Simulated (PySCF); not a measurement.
**CH$_{3}$SSi (SMILES C=[SiH][S-]) (charge −1): density, localisation and related maps**

```xyz
6

C     0.2729    0.9864    1.2481
S     2.5984    2.7182   -0.6342
Si    0.7929    2.2250    0.1539
H     0.9324    0.2373    1.6951
H    -0.7844    0.9269    1.5285
H    -0.3756    3.0828   -0.2666
```

Geometry: PBE0-D3(BJ)/def2-SVPD.

Method: Gaussian-basis quantum chemistry of an isolated molecule with PySCF, energy and nuclear gradient, functional PBE0 (PySCF).

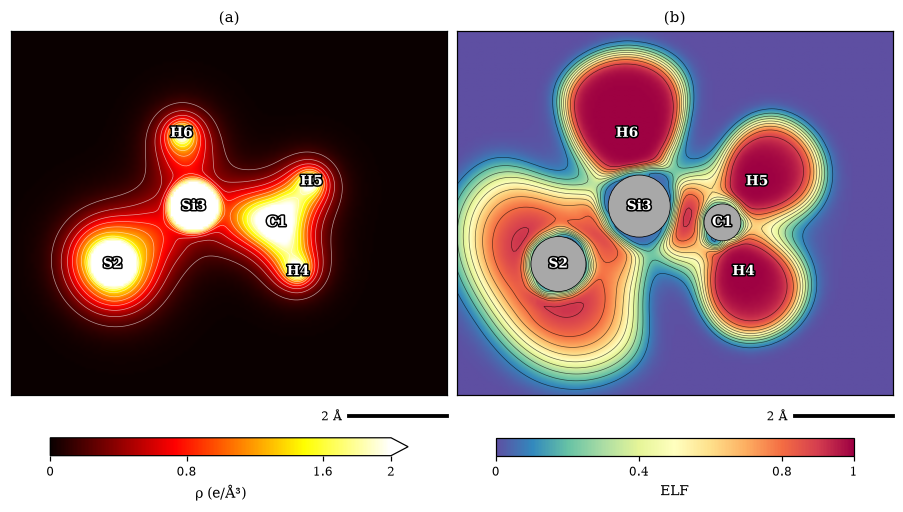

Figure 1. (a) total electron density; (b) electron localisation function on the molecular plane. Grey discs cover the atomic cores in the ELF map.

Q: What does the map show?

A:
- Atoms in the plane: C, S, Si and H.
- C–Si (1.73 Å): the density is about 1.1 e/Å³ at the midpoint; the ELF peaks at about 0.90 between the atoms: a covalent bond.
- Si–S (2.03 Å): the density is about 0.94 e/Å³ at the midpoint; the ELF peaks at about 0.85 between the atoms; localised, covalent bonding.
- C–H (1.09 Å): the density is about 1.9 e/Å³ at the midpoint; the ELF climbs to about 1 towards the hydrogen, as it does in any bond to H; a covalent bond by its length.
- Si–H (1.51 Å): ρ is about 0.76 e/Å³ halfway; the ELF climbs to about 1 towards the hydrogen.
- The ELF also peaks beside S2, away from the bonds: lone-pair regions.

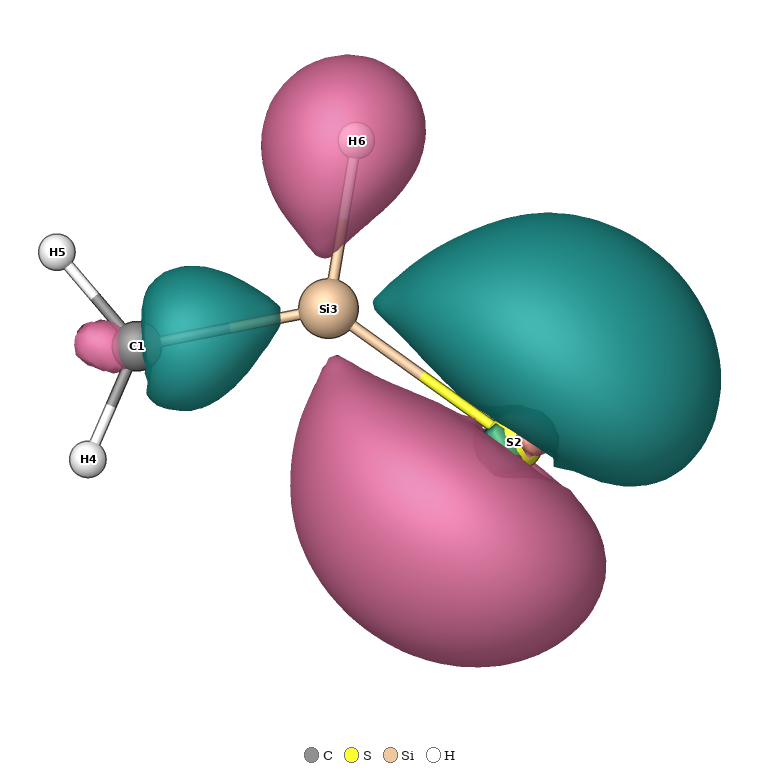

Figure 2. The HOMO−1 at ±0.08 Å⁻³ᐟ² (teal and pink are the two phases), seen across its widest extent.

Q: Describe this orbital and give its energy.

A: By Hirshfeld shares it lies mainly on S2 (about 80 %); it is symmetric in the molecular plane (an in-plane orbital: σ, lone-pair or in-plane π type); largely a lone pair of S2. Its energy is −1.62 eV.

Run time: the PySCF run behind this (6 atoms in its input) needed 16 s on 2 threads of Intel Xeon Platinum 8175M (Skylake/Cascade Lake). The host was shared, so the time is rough.
